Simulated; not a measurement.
## Redistribution: CH2BrF + C2H2FI → CH2BrI + C2H2F2

Species: CH2BrF (bromofluoromethane) `FCBr`, singlet; C2H2FI `C=C(F)I`, singlet; CH2BrI (bromoiodomethane) `BrCI`, singlet; C2H2F2 (vinylidene fluoride) `C=C(F)F`, singlet. The partners trade F for I; both sit on C, so the bond types are kept.

Shapes, held fixed at every level: PBE0-D4/def2-TZVP. Programs: an electronic-structure code. The zero-point and thermal change to 298 K, harmonic and unscaled (PBE0-D4/def2-TZVP), is -0.5 kJ/mol.

| level | kind | ΔH(298 K) (kJ/mol) | less CCSD(T)/def2-TZVPP |
| --- | --- | --- | --- |
| HF/def2-TZVPP | Hartree–Fock | -33.7 | -5.6 |
| BHLYP-D4/def2-TZVPP | global hybrid | -30.3 | -2.2 |
| wB97X-V/def2-TZVPP | range-separated hybrid | -27.8 | +0.3 |
| MP2/def2-TZVPP | perturbation theory | -30.6 | -2.5 |
| CCSD(T)/def2-SVP | coupled cluster or CI | -35.6 | -7.5 |
| CCSD/def2-SVP | coupled cluster or CI | -36.7 | -8.6 |
| CCSD/def2-TZVPP | coupled cluster or CI | -29.5 | -1.4 |
| CCSD(T)/def2-TZVPP | coupled cluster or CI | -28.1 | 0.0 |

The highest level, CCSD(T)/def2-TZVPP, gives ΔH(298 K) = -28.1 kJ/mol; the levels span -36.7 to -27.8. The column of differences is taken from that level and isn't an error. No measured value is set beside it here. For atoms past krypton def2 sets carry core potentials with scalar relativity. Relativity is left out for Br unless named. Correlated rows may include outer-core shells of Br, I, which these sets cover unevenly.

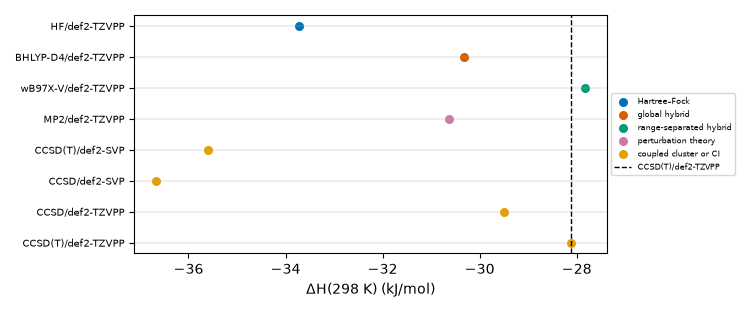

The values of the table, level by level.

Wall-clock times with 5 to 6 atoms in the input: CCSD(T)/def2-SVP single point (4 runs), 0.7 to 3.4 s each; BHLYP-D4/def2-TZVPP single point (4 runs), 0.85 to 2.9 s each; wB97X-V/def2-TZVPP single point (4 runs), 2.3 to 5.5 s each; CCSD(T)/def2-TZVPP single point (4 runs), 4.7 to 46 s each; PBE0-D4/def2-TZVP vibrational analysis (4 runs), 14 to 80 s each. They ran on 2 threads (processor not recorded). Each time covers all that its run computed. The program was a development build.
